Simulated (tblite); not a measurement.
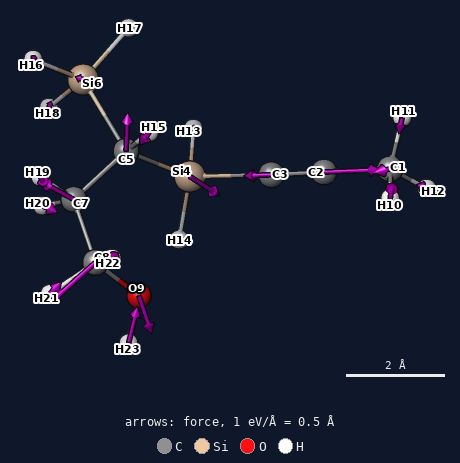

Starting geometry of C6H14OSi2 with the computed forces as purple arrows. The picture is a ball-and-stick view, seen at a tilt.

Method: tblite 0.8.0, GFN2-xTB geometry optimisation, gas phase. 

What follows when this structure is relaxed?

It isn't relaxed: the largest force vector, on C8, is 2.65 eV/Å. The final displacements have little in common with the starting forces (cosine between the two patterns 0.13). Over 230 geometry steps the energy falls by 0.799 eV. H23 moves most after the best rigid fit: 2.26 Å. Largest moves by element: H 2.26 Å, C 1.08 Å, O 0.74 Å, Si 0.69 Å. Some distances before and after: Si4–C5 1.839 → 1.912 Å, C5–C7 1.488 → 1.533 Å, C8–H21 1.138 → 1.094 Å, C1–H10 1.133 → 1.090 Å. Bond angles that change, for instance: C7–C5–H15 113.2° → 107.3°, Si4–C5–Si6 106.3° → 111.6°, C8–C7–H20 113.0° → 107.8°. Among other motions, groups turn about C8–O9 by about 145°, Si4–C5 by about 35°, C7–C8 by about 30°.

The GFN2-xTB geometry optimisation behind this (23 atoms in its input) took 4.1 s of wall time on one thread of Arm Neoverse N1, with a peak memory of 0.18 GiB. The host was shared, so the time is rough.
